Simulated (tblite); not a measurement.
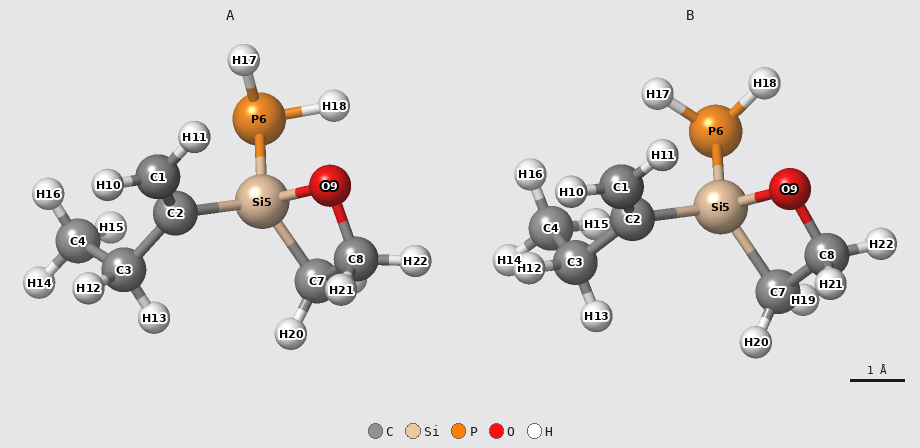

Two geometries of C6H13OPSi, drawn at one scale. One is the start of a relaxation, the other its converged end. A ball-and-stick model, seen at a tilt.

Computed with GFN2-xTB geometry optimisation, gas phase in tblite 0.8.0. 

### Which of the two is the end point?

Structure B is the relaxed one. After 116 geometry steps the energy has fallen by 44.3 kJ/mol. H17 moves most after the best rigid fit: 1.17 Å. Largest moves by element: H 1.17 Å, C 0.38 Å, P 0.29 Å, Si 0.12 Å, O 0.07 Å. Among the contacts that change: Si5–C7 1.829 → 1.915 Å, Si5–P6 2.176 → 2.257 Å, C2–Si5 1.847 → 1.896 Å, C2–C3 1.535 → 1.502 Å. Bond angles that change, for instance: Si5–P6–H17 97.9° → 93.9°, C7–C8–O9 97.7° → 101.2°, Si5–O9–C8 93.3° → 96.3°. Among other motions, torsion angles change about Si5–P6 by about 40°. Cost: 2.2 s on 1 thread of Intel(R) Xeon(R) Platinum 8259CL CPU @ 2.50GHz, on a shared host.
